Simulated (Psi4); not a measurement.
# Property calculation, with input and output: BBr2F

BBr2F, computed with PBE0/cc-pVDZ, RKS (Psi4 1.11).

The geometry comes from this level: PBE0-D4/def2-TZVP.

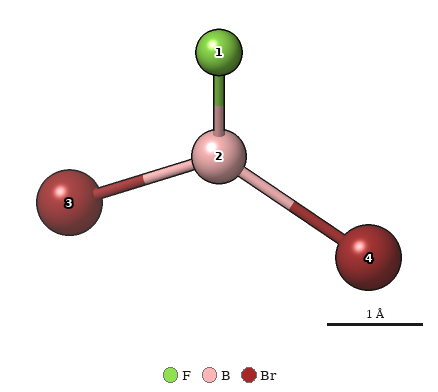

The input geometry (ball-and-stick view, seen at a tilt; atoms are numbered from 1 in the order of the input).

### The input (calc.py)
```python
import psi4

psi4.set_memory('1600 MB')
psi4.set_num_threads(1)
psi4.set_output_file('run.log', False)

molecule = psi4.geometry("""
0 1
F      2.48791893     0.88053679     0.68855951
B      0.23425045     0.08271331     0.06455304
Br    -0.91281331    -3.07915754     1.32554839
Br    -1.80935607     2.11590744    -2.07866094
units bohr
symmetry c1
""")

psi4.set_options(dict(basis='cc-pVDZ', reference='rks', puream=True, scf_type='pk', dft_radial_points=99, dft_spherical_points=590))

e, wfn = psi4.energy("pbe0", return_wfn=True)
psi4.oeprop(wfn, "DIPOLE", "QUADRUPOLE", "MULLIKEN_CHARGES", "LOWDIN_CHARGES", title="PBE0")
print('E =', round(e, 9))
```

Run on 1 thread of Intel Xeon @ 2.70GHz, 189 GiB of memory available, shared host.

Launched with:
```bash
python calc.py
```

### What the program printed
```
h
    h
    h

    -----------------------------------------------------------------------

   => Loading Basis Set <=

    Name: CC-PVDZ
    Role: ORBITAL
    Keyword: BASIS

         ---------------------------------------------------------
                                   SCF
                              RKS Reference
                        1 Threads,   1525 MiB Core
         ---------------------------------------------------------

  ==> Geometry <==

    Molecular point group: c1
    Full point group: C1

    Geometry (in Bohr), charge = 0, multiplicity = 1:

       Center              X                  Y                   Z               Mass
    ------------   -----------------  -----------------  -----------------  -----------------
         F            3.366218601582     1.191318972597     0.931538162145    18.998403162730
         B            1.112550121582     0.393495492597     0.307531692145    11.009305360000
         BR          -0.034513638418    -2.768375357403     1.568527042145    78.918337600000
         BR          -0.931056398418     2.426689622597    -1.835682287855    78.918337600000

  Running in c1 symmetry.

  Rotational constants: A =      0.18853  B =      0.03874  C =      0.03214 [cm^-1]
  Rotational constants: A =   5651.94687  B =   1161.39198  C =    963.42277 [MHz]
  Nuclear repulsion =  430.663016925350576

  Charge       = 0
  Multiplicity = 1
  Electrons    = 84
  Nalpha       = 42
  Nbeta        = 42

  ==> Algorithm <==

  SCF Algorithm Type is PK.
  DIIS enabled.
  MOM disabled.
  Fractional occupation disabled.
  Guess Type is SAD.
  Energy threshold   = 1.00e-06
  Density threshold  = 1.00e-06
  Integral threshold = 1.00e-12

  ==> Primary Basis <==

  Basis Set: CC-PVDZ
    Blend: CC-PVDZ
    Number of shells: 34
    Number of basis functions: 82
    Number of Cartesian functions: 88
    Spherical Harmonics?: true
    Max angular momentum: 2

  ==> DFT Potential <==

   => LibXC <=

    Version 7.1.2

   => Composite Functional: PBE0 <=

    PBE0 Hyb-GGA Exchange-Correlation Functional

    Deriv               =              1
    GGA                 =           TRUE
    Meta                =          FALSE

    Exchange Hybrid     =           TRUE
    MP2 Hybrid          =          FALSE

   => Exchange Functionals <=

    0.7500   Perdew, Burke & Ernzerhof

   => Exact (HF) Exchange <=

    0.2500               HF

   => Correlation Functionals <=

    1.0000   Perdew, Burke & Ernzerhof

   => LibXC Density Thresholds  <==

    XC_HYB_GGA_XC_PBEH:  1.00E-15

   => Molecular Quadrature <=

    Radial Scheme          =       TREUTLER
    Pruning Scheme         =           NONE
    Nuclear Scheme         =       TREUTLER

    Blocking Scheme        =         OCTREE
    BS radius alpha        =              1
    Pruning alpha          =              1
    Radial Points          =             99
    Spherical Points       =            590
    Total Points           =         216300
    Total Blocks           =           1649
    Max Points             =            256
    Max Functions          =             82
    Weights Tolerance      =       1.00E-15

  ==> Integral Setup <==

  Using in-core PK algorithm.
   Calculation information:
      Number of atoms:                   4
      Number of AO shells:              34
      Number of primitives:            224
      Number of atomic orbitals:        88
      Number of basis functions:        82

      Integral cutoff                 1.00e-12
      Number of threads:                 1

  Performing in-core PK
  Using 11583812 doubles for integral storage.
  We computed 167819 shell quartets total.
  Whereas there are 177310 unique shell quartets.

  ==> DiskJK: Disk-Based J/K Matrices <==

    J tasked:                  Yes
    K tasked:                  Yes
    wK tasked:                  No
    Memory [MiB]:              713
    Schwarz Cutoff:          1E-12

  Cached 100.0% of DFT collocation blocks in 0.421 [GiB].

  Minimum eigenvalue in the overlap matrix is 9.7405229756E-03.
  Reciprocal condition number of the overlap matrix is 2.8432015339E-03.
    Using symmetric orthogonalization.

  ==> Pre-Iterations <==

  SCF Guess: Superposition of Atomic Densities via on-the-fly atomic UHF (no occupation information).

   -------------------------
    Irrep   Nso     Nmo
   -------------------------
     A         82      82
   -------------------------
    Total      82      82
   -------------------------

  ==> Iterations <==

                        Total Energy        Delta E     RMS |[F,P]|

   @RKS iter SAD: -5269.43439784221573   -5.26943e+03   0.00000e+00
   @RKS iter   1: -5272.11436767681880   -2.67997e+00   1.03417e-02 ADIIS/DIIS
   @RKS iter   2: -5272.21583086988812   -1.01463e-01   7.56584e-03 ADIIS/DIIS
   @RKS iter   3: -5272.34687799613494   -1.31047e-01   2.06793e-03 ADIIS/DIIS
   @RKS iter   4: -5272.36077691414630   -1.38989e-02   2.05511e-04 ADIIS/DIIS
   @RKS iter   5: -5272.36091624693381   -1.39333e-04   4.78819e-05 DIIS
   @RKS iter   6: -5272.36092190864565   -5.66171e-06   2.47553e-05 DIIS
   @RKS iter   7: -5272.36092384162930   -1.93298e-06   3.12806e-06 DIIS
   @RKS iter   8: -5272.36092387990630   -3.82770e-08   4.79981e-07 DIIS
  Energy and wave function converged.

  ==> Post-Iterations <==

   Electrons on quadrature grid:
      Ntotal   =   84.0000006440 ; deviation = 6.440e-07

    Orbital Energies [Eh]
    ---------------------

    Doubly Occupied:

       1A   -483.306123     2A   -483.306121     3A    -62.709970
       4A    -62.709968     5A    -56.483480     6A    -56.483478
       7A    -56.481756     8A    -56.481754     9A    -56.481119
      10A    -56.481117    11A    -24.831646    12A     -8.815509
      13A     -8.815482    14A     -6.948327    15A     -6.624088
      16A     -6.624085    17A     -6.616851    18A     -6.616848
      19A     -6.614646    20A     -6.614643    21A     -2.706409
      22A     -2.706406    23A     -2.704438    24A     -2.704434
      25A     -2.702699    26A     -2.702682    27A     -2.696784
      28A     -2.696780    29A     -2.696676    30A     -2.696672
      31A     -1.293409    32A     -0.843535    33A     -0.815717
      34A     -0.606887    35A     -0.523236    36A     -0.514586
      37A     -0.485382    38A     -0.390123    39A     -0.359151
      40A     -0.345508    41A     -0.328634    42A     -0.313101

    Virtual:

      43A     -0.042225    44A      0.028049    45A      0.131196
      46A      0.135107    47A      0.213397    48A      0.250411
      49A      0.283448    50A      0.363129    51A      0.412375
      52A      0.439300    53A      0.455661    54A      0.496946
      55A      0.506954    56A      0.524766    57A      0.532327
      58A      0.534314    59A      0.552456    60A      0.569537
      61A      0.573272    62A      0.648203    63A      0.652911
      64A      0.667642    65A      0.738530    66A      0.738787
      67A      0.885632    68A      0.928325    69A      0.986967
      70A      1.055081    71A      1.147047    72A      1.188189
      73A      1.204326    74A      1.281280    75A      1.427113
      76A      1.455337    77A      2.232203    78A      3.546330
      79A      3.556971    80A      3.702446    81A      3.800155
      82A      4.031195

    Final Occupation by Irrep:
              A
    DOCC [    42 ]
    NA   [    42 ]
    NB   [    42 ]

  @RKS Final Energy: -5272.36092387990630

   => Energetics <=

    Nuclear Repulsion Energy =            430.6630169253505755
    One-Electron Energy =               -8194.6714641244088853
    Two-Electron Energy =                2639.8480616296928929
    DFT Exchange-Correlation Energy =    -148.2005383105403098
    Empirical Dispersion Energy =           0.0000000000000000
    VV10 Nonlocal Energy =                  0.0000000000000000
    Total Energy =                      -5272.3609238799062950

Computation Completed

Properties will be evaluated at   0.000000,   0.000000,   0.000000 [a0]

Properties computed using the SCF density matrix

 Multipole Moments:

 ------------------------------------------------------------------------------------
     Multipole            Electronic (a.u.)      Nuclear  (a.u.)        Total (a.u.)
 ------------------------------------------------------------------------------------

 L = 1.  Multiply by 2.5417464519 to convert [e a0] to [Debye]
 Dipole X            :         -2.1342532            2.0637667           -0.0704865
 Dipole Y            :         -0.7554033            0.7303475           -0.0250558
 Dipole Z            :         -0.5906734            0.5710683           -0.0196051
 Magnitude           :                                                    0.0773337

 ------------------------------------------------------------------------------------

	total time  =         62 seconds =       1.03 minutes

Properties will be evaluated at   0.000000,   0.000000,   0.000000 [a0]

Properties computed using the PBE0 density matrix

 Multipole Moments:

 ------------------------------------------------------------------------------------
     Multipole            Electronic (a.u.)      Nuclear  (a.u.)        Total (a.u.)
 ------------------------------------------------------------------------------------

 L = 1.  Multiply by 2.5417464519 to convert [e a0] to [Debye]
 Dipole X            :         -2.1342532            2.0637667           -0.0704865
 Dipole Y            :         -0.7554033            0.7303475           -0.0250558
 Dipole Z            :         -0.5906734            0.5710683           -0.0196051
 Magnitude           :                                                    0.0773337

 L = 2.  Multiply by 1.3450342976 to convert [e a0^2] to [Debye ang]
 Quadrupole XX       :       -173.7360383          138.5536902          -35.1823481
 Quadrupole XY       :         36.9839580          -37.4532587           -0.4693008
 Quadrupole XZ       :        -88.2259439           87.8571577           -0.3687862
 Quadrupole YY       :       -521.9194839          487.8927241          -34.0267598
 Quadrupole YZ       :        297.1725863         -297.2987035           -0.1261172
 Quadrupole ZZ       :       -246.2914613          212.3329779          -33.9584834
 Traceless XX        :        140.2462895         -141.0394405           -0.7931510
 Traceless YY        :       -207.9371561          208.2995934            0.3624373
 Traceless ZZ        :         67.6908666          -67.2601529            0.4307137

 ------------------------------------------------------------------------------------
  Mulliken Charges: (a.u.)
   Center  Symbol    Alpha    Beta     Spin     Total
       1     F     4.51952  4.51952  0.00000 -0.03903
       2     B     2.41246  2.41246  0.00000  0.17508
       3    BR    17.53401 17.53401  0.00000 -0.06801
       4    BR    17.53401 17.53401  0.00000 -0.06803

   Total alpha = 42.00000, Total beta = 42.00000, Total charge = -0.00000

  Lowdin Charges: (a.u.)
   Center  Symbol    Alpha    Beta     Spin     Total
       1     F     4.40079  4.40079  0.00000  0.19842
       2     B     2.84768  2.84768  0.00000 -0.69536
       3    BR    17.37576 17.37576  0.00000  0.24848
       4    BR    17.37577 17.37577  0.00000  0.24846

  Total alpha = 42.00000, Total beta = 42.00000, Total charge =  0.00000
```

### Standard output
```
E = -5272.36092388
```

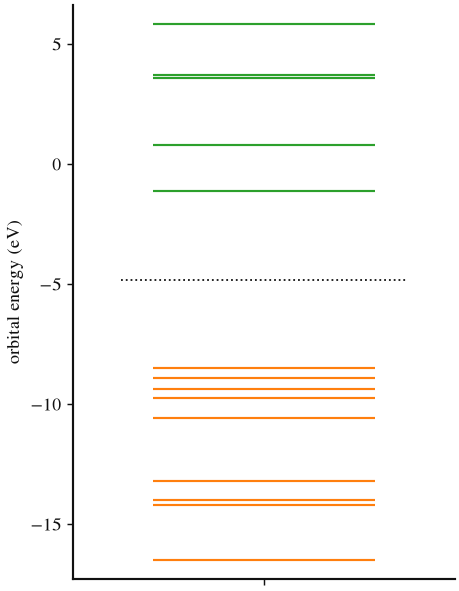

Orbital energies near the frontier; the dotted line parts filled from empty levels, and levels within 0.02 eV of each other stand side by side. Highest filled −8.52 eV, lowest empty −1.15 eV, 7.37 eV apart.

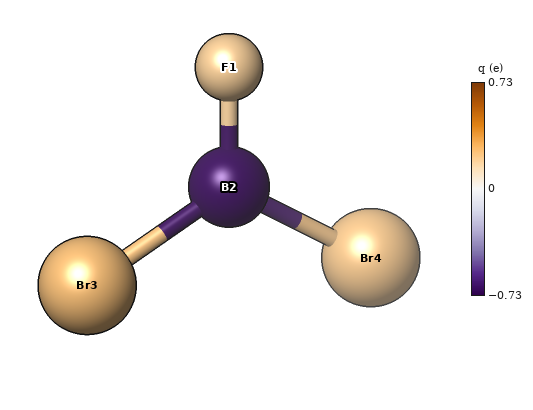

Löwdin charges, as the colour of each atom (ball-and-stick view, seen at a tilt; atoms are numbered from 1 in the order of the input). By element: F +0.20, B −0.70 and Br +0.25 e.

### Key numbers

- outcome: converged
- total energy: −5272.360924 hartree
- basis functions: 82
- HOMO: −8.52 eV
- LUMO: −1.15 eV
- dipole moment: 0.20 D
- wall time: 65 s
- peak memory: 0.93 GiB
